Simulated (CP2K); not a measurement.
# Sulfuryl fluoride: bond lengths and angles

Sulfuryl fluoride (SO₂F₂), its geometry optimised with PBE in CP2K.

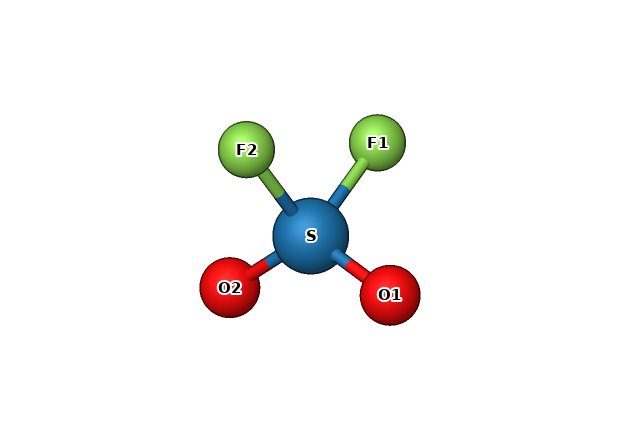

The atoms don't lie in one plane. Among the bonds the shortest is an O–S bond with 1.421 Å, the longest an S–F bond with 1.576 Å.

| bond | length (Å) |
| --- | --- |
| O1–S | 1.421 |
| S–O2 | 1.423 |
| S–F1 | 1.576 |
| S–F2 | 1.569 |

| angle | degrees |
| --- | --- |
| O1–S–O2 | 125.3 |
| O1–S–F1 | 108.0 |
| O1–S–F2 | 107.3 |
| O2–S–F1 | 108.4 |
| O2–S–F2 | 108.2 |
| F1–S–F2 | 95.5 |

Run time: 76 s on 2 threads of Arm Neoverse V1, shared host (CP2K, relaxation, PBE, F2O2S, 5 atoms, basis TZV2P-MOLOPT).
